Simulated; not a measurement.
# Mo3S6 sheet: levels of theory

The task, for Mo3S6 sheet: compare levels of theory; the runs are relaxing the atoms and single point.

Method: DFT PBE+D3(BJ), scalar-relativistic, plane waves, PAW, and further levels as typed in the inputs.

### 1 The structure to begin with

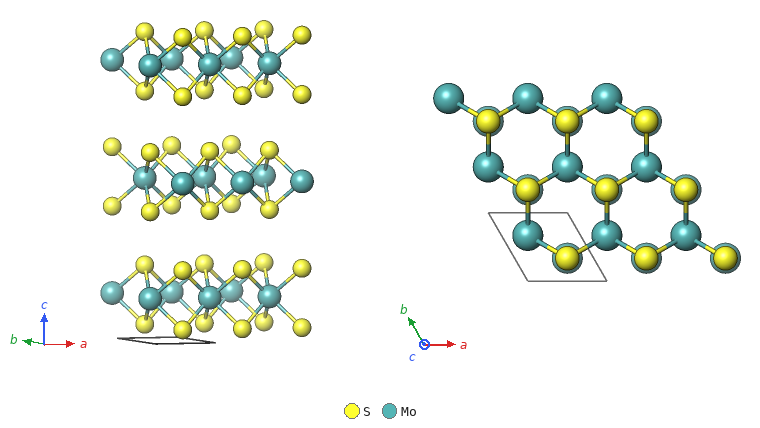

Start, viewed from the side (left, normal up) and from above (right); sulfur yellow, molybdenum teal. 3×3×1 cells are drawn.

Structure file:

```cif
data_structure
_symmetry_space_group_name_H-M 'P-6m2'
_symmetry_Int_Tables_number 187
_cell_length_a 3.1600
_cell_length_b 3.1600
_cell_length_c 33.4240
_cell_angle_alpha 90.000
_cell_angle_beta 90.000
_cell_angle_gamma 120.000
_cell_volume 289.04
loop_
_atom_site_label
_atom_site_type_symbol
_atom_site_symmetry_multiplicity
_atom_site_Wyckoff_symbol
_atom_site_fract_x
_atom_site_fract_y
_atom_site_fract_z
_atom_site_occupancy
S1 S 2 h 0.33333 0.66667 0.26927 1
Mo1 Mo 2 g 0.00000 0.00000 0.31609 1
S2 S 2 h 0.33333 0.66667 0.36291 1
S3 S 2 g 0.00000 0.00000 0.45318 1
Mo2 Mo 1 d 0.33333 0.66667 0.50000 1
```

### 2 Relaxing the atoms: Mo3S6 sheet, no spin

File input.yaml:

```yaml
crystal:
  lattice:
    - [3.16, 0.0, 0.0]
    - [-1.58, 2.736640276, 0.0]
    - [0.0, 0.0, 33.424]
  atoms:
    - { symbol: S, position: [0.6666666667, 0.3333333333, 0.2692675921] }
    - { symbol: Mo, position: [0.3333333333, 0.6666666667, 0.3160902346] }
    - { symbol: S, position: [0.6666666667, 0.3333333333, 0.362912877] }
    - { symbol: S, position: [0.3333333333, 0.6666666667, 0.4531773576] }
    - { symbol: Mo, position: [0.6666666667, 0.3333333333, 0.5] }
    - { symbol: S, position: [0.3333333333, 0.6666666667, 0.5468226424] }
    - { symbol: S, position: [0.6666666667, 0.3333333333, 0.637087123] }
    - { symbol: Mo, position: [0.3333333333, 0.6666666667, 0.6839097654] }
    - { symbol: S, position: [0.6666666667, 0.3333333333, 0.7307324079] }
  periodic: [true, true, false]
scf:
  occupations: { method: gaussian, width: 0.02 }
  n_extra_bands: 6
output:
  forces: true
  stress: false
  write_density: true
  write_potential: true
  elf: true
  volumetric_format: npy
kpoints:
  mp_grid: { grid: [12, 12, 1] }
hamiltonian:
  xc: pbe
  dispersion: d3bj
relax:
  f_tol: 0.004
  max_steps: 100
```

On the command line:

```bash
dft run input.yaml --threads 4 --pin off --max-ram 14336MiB --backend cpu --events-out ev --progress --plain --runs-dir out
```

The program printed, cut to the lines that bear on the results:

```text
Warning: crystal.periodic: the lattice vector that does not repeat stood 0.000° off the slab's normal, 33.424 Å along it as the deck builds it. The run solves the slab on a vector along the normal, 54.648 Å long, with every atom where it was (on the deck's vector they left 18.00 Å outside [...]
Warning: RAYON_NUM_THREADS=4 ignored (pool sized by the plan → 4); use --threads N
[...]
scf.n_extra_bands = 6 over 39 filled bands (N_el = 78.0): the run solves 45 bands
[...]
Pseudopotentials: kind: paw
Pseudopotential: S, paw, valence charge 6, recommended cutoff 420 eV (normal), S.paw
Pseudopotential: Mo, paw, valence charge 14, recommended cutoff 420 eV (normal), Mo.paw
Functional definition: PBE
[...]
Crystal: 9 atoms, lattice volume = 472.584 Å³
Basis set: ecut = 420 eV, 9135 PW (Γ), exchange–correlation on 48×48×750 points (8 copies of the dense FFT grid, shifted against one another)
Bands: 45, of which v1, the nominal top of the filled ones, is band 39 counted from 1 (38 counted from 0)
Symmetry: 12 space group operations
Space group: P-6m2 (ITA 187), of the structure as read, at distance tolerance 7.8e-5 Å
k-points: 19 of 144 (time reversal used)
[...]
SCF iter   1: F=—  HF=-20291.821930 eV  |F-HF|=—  |Δ(HF+E_count)|=         —  Δρ=3.34e-3  dr2=9.93e-2  ethr=1.77e-3  ⟨swp⟩=11.6  Hψ=5332  notcnv=0
[...]
relax step   1: F+E_penalty+E_count = -20291.83850413 eV  Δ(F+E_penalty+E_count) = +0.000e0 eV  max|allowed force component| = 3.332e-2 eV/Å  Δτ_max = 0.0000 Å  (8 SCF iters, dr2 threshold 4.00e-7 eV, accepted)
[...]
WARN: The output density's exchange-correlation potential varies sharply where the density is thin. Do not read a vacuum level from v_tot or v_xc, or from such a field of the output density. On a cell that repeats whose density bears no net charge and no dipole along the vacuum's axis use [...]
SCF converged after 3 iterations
Free energy (F): -20291.843336 eV
[...]
E sigma→0 (E₀):  -20291.843336 eV
Fermi energy:    -4.790722 eV
[...]
--- Forces (eV/Å), atoms counted from 1 ---
  atom   1  S      0.00000000    -0.00000000    -0.00064876
  atom   2  Mo    -0.00000000    -0.00000000    -0.00059238
  atom   3  S     -0.00000000    -0.00000000     0.00144290
  atom   4  S      0.00000000     0.00000000    -0.00239156
  atom   5  Mo     0.00000000     0.00000000     0.00000000
  atom   6  S      0.00000000     0.00000000     0.00239156
  atom   7  S     -0.00000000    -0.00000000    -0.00144290
  atom   8  Mo    -0.00000000    -0.00000000     0.00059238
[...]
--- Band table (eV; the first three rows and the last of 19) ---
[...]
--- Relaxed structure (5 steps of the walk, 5 accepted, 0 SCFs on fresh bases) ---
  F+E_penalty+E_count = -20291.84333610 eV   max|allowed force component| = 2.392e-3 eV/Å
  cell:  # Å, volume = 472.5841 Å³
    - [3.160000000023772, 0.0, 0.0]
    - [-1.580000000011886, 2.736640275979413, 0.0]
    - [0.0, 0.0, 54.6480000065984]
  atoms:
    - { symbol: S, position: [0.6666666666666667, 0.3333333333333335, 0.16651596661662726] }
    - { symbol: Mo, position: [0.33333333333333337, 0.6666666666666667, 0.1951491663153553] }
    - { symbol: S, position: [0.6666666666666667, 0.3333333333333335, 0.2237519632666662] }
    - { symbol: S, position: [0.33333333333333337, 0.6666666666666667, 0.27722377307687684] }
    - { symbol: Mo, position: [0.6666666666666667, 0.3333333333333335, 0.3058117405574245] }
    - { symbol: S, position: [0.33333333333333337, 0.6666666666666667, 0.33439970803797225] }
    - { symbol: S, position: [0.6666666666666667, 0.3333333333333335, 0.3878715178481828] }
    - { symbol: Mo, position: [0.33333333333333337, 0.6666666666666667, 0.4164743147994937] }
    - { symbol: S, position: [0.6666666666666667, 0.3333333333333335, 0.4451075144982218] }
```

It took 41 s on 4 threads of Intel Xeon Platinum 8488C (Sapphire Rapids), shared host; peak memory 1.2 GiB.

The steps of the relaxation:

| step | energy from step 1 (eV/cell) | largest force component (eV/Å) |
| --- | --- | --- |
| 1 | 0.0000 | 0.0333 |
| 2 | -0.0028 | 0.0662 |
| 3 | -0.0048 | 0.0267 |
| 4 | -0.0048 | 0.0024 |
| 5 | -0.0048 | 0.0024 |

Step 1 is the start.

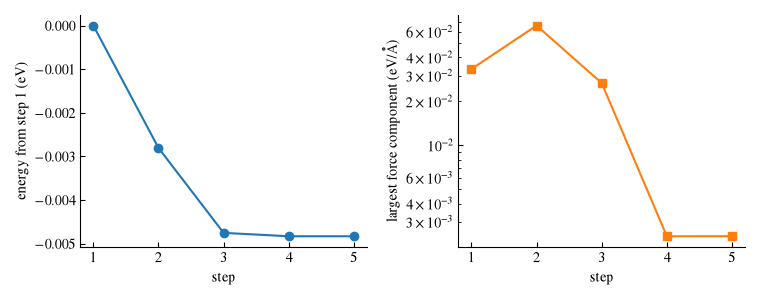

Energy and largest force along the relaxation.

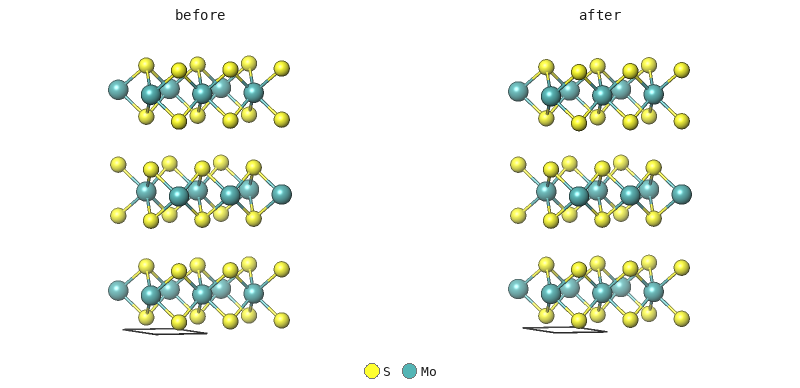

Before and after, at one scale.

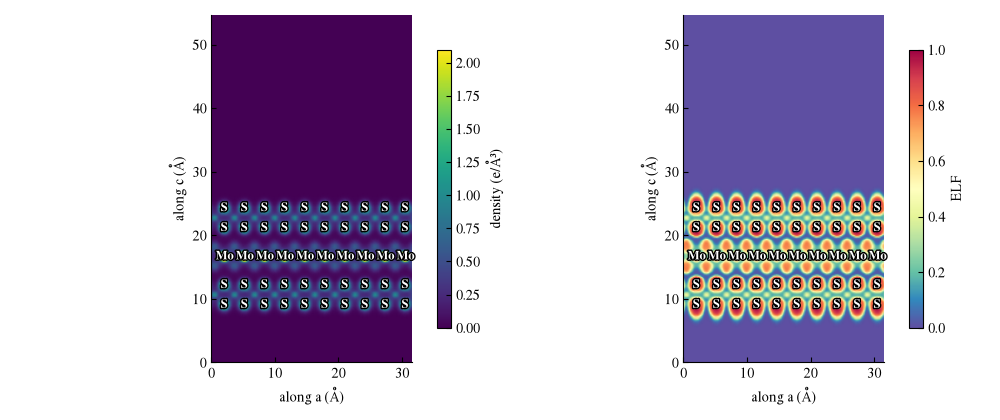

Density (left) and ELF (right) in a lattice plane of the grid's cell (edges 3.16 and 54.65 Å, at 0.333 of the third edge), which holds S and Mo. Only atoms in the plane are labelled; the density scale stops at 2.10 e/Å³. Both are smooth fields of the valence electrons: close to the nuclei they are not physical.

Maxima of ELF outside the ion cores: 0.96 beside S, off the lines to its neighbours, 0.9 Å from S; 0.87 on the S–Mo line, 0.8 Å from S; 0.46 between the atoms, 1.8 Å from Mo.

### 3 Single point: PBE

It takes the final geometry of step 2.

File input.yaml:

```yaml
crystal:
  lattice:
    - [3.16, 0.0, 0.0]
    - [-1.58, 2.736640276, 0.0]
    - [0.0, 0.0, 54.6480000066]
  atoms:
    - { symbol: S, position: [0.6666666667, 0.3333333333, 0.1665159666] }
    - { symbol: Mo, position: [0.3333333333, 0.6666666667, 0.1951491663] }
    - { symbol: S, position: [0.6666666667, 0.3333333333, 0.2237519633] }
    - { symbol: S, position: [0.3333333333, 0.6666666667, 0.2772237731] }
    - { symbol: Mo, position: [0.6666666667, 0.3333333333, 0.3058117406] }
    - { symbol: S, position: [0.3333333333, 0.6666666667, 0.334399708] }
    - { symbol: S, position: [0.6666666667, 0.3333333333, 0.3878715178] }
    - { symbol: Mo, position: [0.3333333333, 0.6666666667, 0.4164743148] }
    - { symbol: S, position: [0.6666666667, 0.3333333333, 0.4451075145] }
  periodic: [true, true, false]
scf:
  occupations: { method: gaussian, width: 0.01 }
  n_extra_bands: 8
output:
  eigenvalues: true
  eigenstates:
    kpoints:
      - [0.333333, 0.333333, 0.0]
      - [0.0, 0.0, 0.0]
      - [0.166667, 0.166667, 0.0]
      - [0.175, 0.175, 0.0]
      - [0.183333, 0.183333, 0.0]
    top_band: c8
    e_range: [-2.5, 3]
kpoints:
  mp_grid: { grid: [12, 12, 1] }
hamiltonian:
  xc: pbe
```

On the command line:

```bash
dft run input.yaml --threads 4 --pin off --max-ram 14336MiB --backend cpu --events-out ev --progress --plain --runs-dir out
```

The program printed, cut to the lines that bear on the results:

```text
Warning: RAYON_NUM_THREADS=4 ignored (pool sized by the plan → 4); use --threads N
scf.n_extra_bands = 8 over 39 filled bands (N_el = 78.0): the run solves 47 bands
[...]
[... 4 set-up lines as earlier in the session ...]
[...]
Crystal: 9 atoms, lattice volume = 472.584 Å³
Basis set: ecut = 420 eV, 9135 PW (Γ)
Bands: 47, of which v1, the nominal top of the filled ones, is band 39 counted from 1 (38 counted from 0)
[... 2 set-up lines as earlier in the session ...]
k-points: 19 of 144 (time reversal used)
[...]
SCF iter   1: F=—  HF=-20288.284326 eV  |F-HF|=—  |Δ(HF+E_count)|=         —  Δρ=3.36e-3  dr2=1.07e-1  ethr=1.77e-3  ⟨swp⟩=12.1  Hψ=5817  notcnv=0
[...]
SCF iter   9: F=-20288.300163 eV  HF=-20288.300163 eV  |F-HF|=2.11e-8  |Δ(HF+E_count)|=   5.54e-8  Δρ=1.79e-6  dr2=2.56e-8  ethr=1.28e-10  ⟨swp⟩=13.6  Hψ=3521  notcnv=0
[...]
NSCF: frozen V_eff on 5 k-points
SCF converged after 9 iterations
Free energy (F): -20288.300163 eV
[...]
E sigma→0 (E₀):  -20288.300163 eV
Fermi energy:    -4.790522 eV
[...]
--- Band table (eV; the first three rows and the last of 19) ---
[...]
```

Wall time 13 s (4 threads of Intel Xeon Platinum 8488C (Sapphire Rapids), shared host); peak memory 1 GiB.

### 4 Single point: PBE with spin-orbit coupling

It takes the final geometry of step 2.

input.yaml, as its differences from that of step 3:

```diff
@@ -34 +34,5 @@
   xc: pbe
+  pseudopotentials: { kind: paw_fr }
+magnetization:
+  noncollinear: true
+  spin_orbit: true
```

On the command line:

```bash
dft run input.yaml --threads 4 --pin off --max-ram 14336MiB --backend cpu --events-out ev --progress --plain --runs-dir out
```

The program printed, cut to the lines that bear on the results:

```text
Warning: RAYON_NUM_THREADS=4 ignored (pool sized by the plan → 4); use --threads N
scf.n_extra_bands = 8 over 78 filled bands (N_el = 78.0): the run solves 86 bands
[...]
Pseudopotentials: kind: paw_fr
Pseudopotential: S, paw_fr, valence charge 6, recommended cutoff 420 eV (normal), S.paw#standard-fr
Pseudopotential: Mo, paw_fr, valence charge 14, recommended cutoff 420 eV (normal), Mo.paw#standard-fr
[... 1 set-up line as earlier in the session ...]
[...]
non-collinear run that drives no moment, with spin-orbit: no starting moment large enough to seed its density (crystal.atoms[].spin), no starting occupations that ask for one, no magnetisation constraint and no magnetic field, so the semilocal B_xc is pinned to zero
Crystal: 9 atoms, lattice volume = 472.584 Å³
Basis set: ecut = 420 eV, 9135 PW (Γ)
Bands: 86, of which v1, the nominal top of the filled ones, is band 78 counted from 1 (77 counted from 0)
[...]
NSCF: frozen V_eff on 5 k-points
SCF converged after 13 iterations
Magnetization: |M| = 0.0000 μB,  M = (+0.0000, +0.0000, +0.0000) μB
Absolute magnetization: 0.0000 μB (∫|m|)
  site 0: m = (+0.0000, +0.0000, +0.0000) μB, |m| = 0.0000 μB  (R = 0.99 Å)
  site 1: m = (+0.0000, +0.0000, +0.0000) μB, |m| = 0.0000 μB  (R = 0.99 Å)
  site 2: m = (+0.0000, +0.0000, +0.0000) μB, |m| = 0.0000 μB  (R = 0.99 Å)
  site 3: m = (+0.0000, +0.0000, +0.0000) μB, |m| = 0.0000 μB  (R = 0.99 Å)
  site 4: m = (+0.0000, +0.0000, +0.0000) μB, |m| = 0.0000 μB  (R = 0.99 Å)
  site 5: m = (+0.0000, +0.0000, +0.0000) μB, |m| = 0.0000 μB  (R = 0.99 Å)
  site 6: m = (+0.0000, +0.0000, +0.0000) μB, |m| = 0.0000 μB  (R = 0.99 Å)
  site 7: m = (+0.0000, +0.0000, +0.0000) μB, |m| = 0.0000 μB  (R = 0.99 Å)
  site 8: m = (+0.0000, +0.0000, +0.0000) μB, |m| = 0.0000 μB  (R = 0.99 Å)
Free energy (F): -20291.835625 eV
[...]
E sigma→0 (E₀):  -20291.835625 eV
Fermi energy:    -4.790557 eV
[...]
--- Band table (eV; the first three rows and the last of 19) ---
[...]
```

Run time: 1.8 min. Hardware: 4 threads of Intel Xeon Platinum 8488C (Sapphire Rapids), shared host; peak memory 3.8 GiB.

### 5 Single point: HSE06, no spin, mesh 6×6×1

It takes the final geometry of step 2.

input.yaml, as its differences from that of step 4:

```diff
@@ -30,9 +30,9 @@
     e_range: [-2.5, 3]
+  write_density: true
+  write_potential: true
+  elf: true
+  volumetric_format: npy
 kpoints:
-  mp_grid: { grid: [12, 12, 1] }
+  mp_grid: { grid: [6, 6, 1] }
 hamiltonian:
-  xc: pbe
-  pseudopotentials: { kind: paw_fr }
-magnetization:
-  noncollinear: true
-  spin_orbit: true
+  xc: hse06
```

On the command line:

```bash
dft run input.yaml --threads 4 --pin off --max-ram 14336MiB --backend cpu --events-out ev --progress --plain --runs-dir out
```

The program printed, cut to the lines that bear on the results:

```text
Warning: RAYON_NUM_THREADS=4 ignored (pool sized by the plan → 4); use --threads N
scf.n_extra_bands = 8 over 39 filled bands (N_el = 78.0): the run solves 47 bands
[...]
[... 3 set-up lines as earlier in the session ...]
Functional definition: HSE06
[...]
Crystal: 9 atoms, lattice volume = 472.584 Å³
Basis set: ecut = 420 eV, 9135 PW (Γ)
Bands: 47, of which v1, the nominal top of the filled ones, is band 39 counted from 1 (38 counted from 0)
[... 2 set-up lines as earlier in the session ...]
k-points: 7 of 36 (time reversal used)
[...]
SCF iter   1: F=—  HF=-20288.271609 eV  |F-HF|=—  |Δ(HF+E_count)|=         —  Δρ=3.46e-3  dr2=1.12e-1  ethr=1.77e-3  ⟨swp⟩=7.3  Hψ=1639  notcnv=0
[...]
SCF 1 stopped early in 7 iterations: F = -20288.293264 eV  dr2 = 3.24e-5
[...]
Frozen-core exchange: fock
[...]
Frozen-core exchange: fock
[...]
SCF iter   6: F=-20297.362781 eV  HF=-20297.362781 eV  |F-HF|=2.13e-8  |Δ(HF+E_count)|=   7.94e-7  Δρ=2.46e-6  dr2=6.69e-8  ethr=4.91e-12  ⟨swp⟩=6.1  Hψ=1273  notcnv=0
[...]
hybrid outer 2: dexx = +9.701e-6 eV, tail = 1.60e-7 eV, Δε = 5.38e-3 eV (about 2.70e-4 eV left of the loop's levels)
NSCF: frozen V_eff on 5 k-points
WARN: The output density's exchange-correlation potential varies sharply where the density is thin. Do not read a vacuum level from v_tot or v_xc, or from such a field of the output density. On a cell that repeats whose density bears no net charge and no dipole along the vacuum's axis use [...]
hybrid SCF converged: 2 outer / 14 inner (+7 warm-up), last move |dexx| = 9.70e-6 eV, tail = 1.60e-7 eV
Stability not checked: this state was not tested for a lower state beside it, because the functional holds exact exchange (a hybrid, or Hartree-Fock), whose exchange loop this test does not read (fock_operator; see scf.lower_state_search)
Free energy (F): -20297.362781 eV
Frozen-core exchange: fock
[...]
E sigma→0 (E₀):  -20297.362781 eV
Fermi energy:    -4.934080 eV
[...]
--- Band table (eV; the first three rows and the last of 7) ---
[...]
  the weakly bound empty levels are not read free of the cell's end (exact_exchange)
```

Run time: 3.6 min. Hardware: 4 threads of Intel Xeon Platinum 8488C (Sapphire Rapids), shared host; peak memory 7.8 GiB.

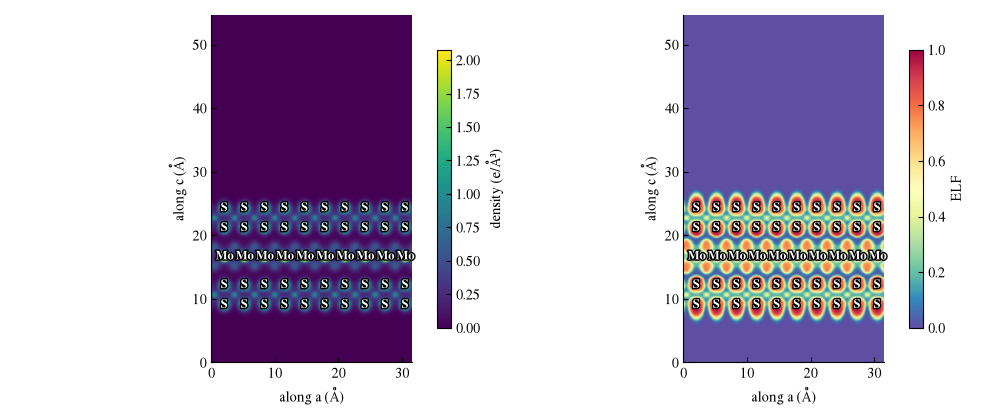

Density (left) and ELF (right) in a lattice plane of the grid's cell (edges 3.16 and 54.65 Å, at 0.333 of the third edge), which holds S and Mo. Only atoms in the plane are labelled; the density scale stops at 2.08 e/Å³. Both are smooth fields of the valence electrons: close to the nuclei they are not physical.

Outside the cores ELF peaks at 0.96 beside S, off the lines to its neighbours, 0.9 Å from S; 0.87 on the S–Mo line, 0.8 Å from S; 0.49 between the atoms, 1.8 Å from Mo.

### 6 The runs side by side

```
step                         level   k mesh  energy (eV)  gap on the mesh (eV)     time
   2                    PBE+D3(BJ)  12×12×1   -20291.843                  1.00     41 s
   3                           PBE  12×12×1   -20288.300                  1.00     13 s
   4  PBE with spin-orbit coupling  12×12×1   -20291.836                  0.99  1.8 min
   5                         HSE06    6×6×1   -20297.363                  1.57  3.6 min
```

Totals of different systems or levels have different zeros; only balanced differences at one level mean anything.

The rows set the runs side by side; convergence of the settings was not tested in this session.
